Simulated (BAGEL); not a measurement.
**PBE0/def2-SVPD (density fitting with qzvpp-jkfit) run of NSF3 (thiazyl trifluoride)**

What is the energy change on altering one bond length of NSF3 (thiazyl trifluoride) at PBE0/def2-SVPD (density fitting with qzvpp-jkfit)? 

The results are computed with BAGEL 1.2.2.

5 further runs of the same task are left out: 3 that didn't finish, 2 set aside as unsound or not needed.

**1. The system as given**

The species is NSF3 (5 atoms), meant as a singlet with charge 0. SMILES: `N#S(F)(F)F`. Geometry: relaxed at GFN2-xTB.

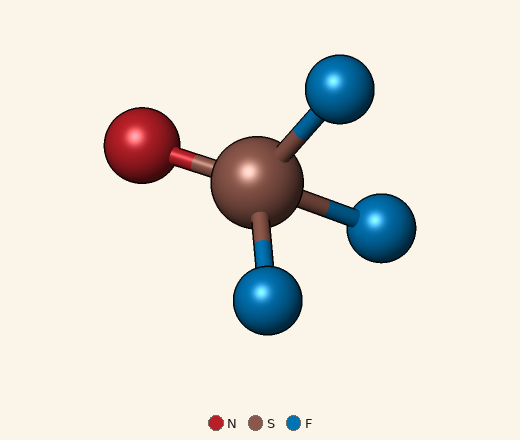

Viewed from a chosen angle; nitrogen red, sulfur brown, fluorine blue.

**2. The energy at PBE0/def2-SVPD (density fitting with qzvpp-jkfit)**

job.json reads:

```json
{ "bagel" : [

{
  "title" : "molecule",
  "basis" : "def2-svpd.json",
  "df_basis" : "qzvpp-jkfit",
  "angstrom" : true,
  "geometry" : [
    { "atom" : "N", "xyz" : [      -0.358080,      -0.004690,       1.626160 ] },
    { "atom" : "S", "xyz" : [      -0.053300,      -0.000320,       0.245520 ] },
    { "atom" : "F", "xyz" : [       1.060160,      -0.972240,      -0.423820 ] },
    { "atom" : "F", "xyz" : [      -1.148560,      -0.328830,      -0.906480 ] },
    { "atom" : "F", "xyz" : [       0.499780,       1.306070,      -0.541380 ] }
  ]
},

{
  "title" : "ks",
  "xc_func" : "pbe0"
},

{
  "title" : "print",
  "file" : "orbitals.molden",
  "orbitals" : true
}

]}
```

The basis set def2-SVPD is read from a file made from the Basis Set Exchange's data (not shown).

Run with:

```console
$ BAGEL_NUM_THREADS=1 BAGEL job.json > job.out
```

What it wrote:

```text
* using 1 threads per process

  ===============================================================
  ===============================================================

  *** Geometry ***

  { "atom" : "N", "xyz" : [     -0.676673,     -0.008863,      3.072997 ] },
  { "atom" : "S", "xyz" : [     -0.100722,     -0.000605,      0.463966 ] },
  { "atom" : "F", "xyz" : [      2.003412,     -1.837267,     -0.800904 ] },
  { "atom" : "F", "xyz" : [     -2.170464,     -0.621399,     -1.712999 ] },
  { "atom" : "F", "xyz" : [      0.944447,      2.468115,     -1.023060 ] },

  Number of auxiliary basis functions:      436

  Since a DF basis is specified, we compute 2- and 3-index integrals:
    o Being stored without compression. Storage requirement is 0.047 GB

  Number of basis functions:      116
  Number of electrons      :       50

    * METHOD: MOLECULE                             0.16

  *** Kohn-Sham DFT ***

    * Removing 8674 points whose weight is below 1.00e-10
    * Grid points: 65856

  === Nuclear Repulsion ===
   274.9294779459

       - DIIS with orbital gradients will be used.

  === KS iteration (pbe0 / def2-svpd.json) ===
      0       -709.95617505          0.12937398           0.32
      1       -675.45816285          0.14349489           0.30
      2       -719.36245927          0.13005796           0.32
      3       -745.63441794          0.06505090           0.34
      4       -750.63436413          0.03510741           0.32
      5       -751.00824849          0.02672832           0.40
      6       -751.41562721          0.00859522           0.34
      7       -751.45676268          0.00447145           0.39
      8       -751.46506140          0.00200521           0.28
      9       -751.46793679          0.00011067           0.27
     10       -751.46794337          0.00003748           0.27
     11       -751.46794397          0.00002088           0.27
     12       -751.46794422          0.00000774           0.26
     13       -751.46794426          0.00000300           0.26
     14       -751.46794426          0.00000167           0.34
     15       -751.46794426          0.00000051           0.45
     16       -751.46794426          0.00000005           0.36
     17       -751.46794426          0.00000002           0.37
     18       -751.46794426          0.00000002           0.26
     19       -751.46794426          0.00000001           0.27
    * SCF iteration converged.

    * Permanent dipole moment:
           (   -0.098871,    -0.002478,     0.437896) a.u.

    * METHOD: KS                                   6.71

    * METHOD: PRINT                                0.02

  ===============================================================
```

Run time: 7.2 s. Hardware: 1 thread of AMD EPYC 9R45 (Zen 5), shared host; peak memory 0.38 GiB.

**3. The distorted shape**

dft.json reads:

```json
{ "bagel" : [

{
  "title" : "molecule",
  "basis" : "def2-svpd.json",
  "df_basis" : "qzvpp-jkfit",
  "angstrom" : true,
  "geometry" : [
    { "atom" : "N", "xyz" : [   -1.021777,   -1.572361,    2.570442 ] },
    { "atom" : "S", "xyz" : [   -0.716997,   -1.567991,    1.189802 ] },
    { "atom" : "F", "xyz" : [    0.396463,   -2.539911,    0.520462 ] },
    { "atom" : "F", "xyz" : [   -1.812257,   -1.896501,    0.037802 ] },
    { "atom" : "F", "xyz" : [    0.499780,    1.306070,   -0.541380 ] }
  ]
},
{
  "title" : "ks",
  "xc_func" : "pbe0"
},
{
  "title" : "print",
  "file" : "orbitals.molden",
  "orbitals" : true
}

]}
```

The basis set def2-SVPD is read from a file made from the Basis Set Exchange's data (not shown).

Run with:

```console
$ BAGEL_NUM_THREADS=1 BAGEL dft.json > dft.out
```

What it wrote:

```text
* using 1 threads per process

  ===============================================================
  ===============================================================

  *** Geometry ***

  { "atom" : "N", "xyz" : [     -1.930879,     -2.971332,      4.857431 ] },
  { "atom" : "S", "xyz" : [     -1.354928,     -2.963074,      2.248400 ] },
  { "atom" : "F", "xyz" : [      0.749206,     -4.799736,      0.983531 ] },
  { "atom" : "F", "xyz" : [     -3.424669,     -3.583867,      0.071435 ] },
  { "atom" : "F", "xyz" : [      0.944447,      2.468115,     -1.023060 ] },

  Number of auxiliary basis functions:      436

  Since a DF basis is specified, we compute 2- and 3-index integrals:
    o Being stored without compression. Storage requirement is 0.047 GB

  Number of basis functions:      116
  Number of electrons      :       50

    * METHOD: MOLECULE                             0.16

  *** Kohn-Sham DFT ***

    * Removing 7054 points whose weight is below 1.00e-10
    * Grid points: 67476

  === Nuclear Repulsion ===
   229.2362654875

       - DIIS with orbital gradients will be used.

  === KS iteration (pbe0 / def2-svpd.json) ===
      0       -685.27585313          0.10307703           0.32
      1       -399.70170444          0.23646876           0.30
      2       -687.23705925          0.11896202           0.30
      3       -695.32957732          0.14147974           0.31
      4       -738.52814181          0.09912025           0.30
      5       -748.52428143          0.05062621           0.31
      6       -749.97349547          0.04311175           0.43
      7       -749.30639017          0.04627589           0.36
      8       -736.68956503          0.05573533           0.29
      9       -746.74502902          0.04616977           0.31
[... 52 lines of this table left out ...]
     62       -751.29104379          0.00000008           0.32
     63       -751.29104379          0.00000002           0.33
     64       -751.29104379          0.00000001           0.30
     65       -751.29104379          0.00000001           0.30
    * SCF iteration converged.

    * Permanent dipole moment:
           (    0.706060,     1.803596,    -0.831828) a.u.

    * METHOD: KS                                  20.10

    * METHOD: PRINT                                0.02

  ===============================================================
```

Wall time 21 s (1 thread of AMD EPYC 9R45 (Zen 5), shared host); peak memory 0.39 GiB.

**4. What came out**

At PBE0/def2-SVPD (density fitting with qzvpp-jkfit):

| quantity | value |
| --- | --- |
| first shape: total energy | -751.46794 Eh |
| first shape: dipole moment | 1.14 D |
| first shape: HOMO energy | -10.34 eV |
| first shape: LUMO energy | -2.84 eV |
| first shape: HOMO–LUMO gap | 7.50 eV |
| distorted shape: total energy | -751.29104 Eh |
| distorted shape: dipole moment | 5.36 D |
| distorted shape: HOMO energy | -9.36 eV |
| distorted shape: LUMO energy | -7.97 eV |
| distorted shape: HOMO–LUMO gap | 1.39 eV |
| energy change with the S2–F5 bond stretched from 1.622 to 3.569 Å | 4.814 eV |

What this shows: One bond (distorted shape) is far stretched, which a spin-restricted single reference describes badly; a broken-symmetry solution may lie lower. With the S2–F5 bond stretched from 1.622 to 3.569 Å the energy rises by 4.81 eV (111 kcal/mol). The first shape isn't relaxed at this level, so the change isn't measured from a minimum. A restricted reference can't describe the breaking bond well at this length.
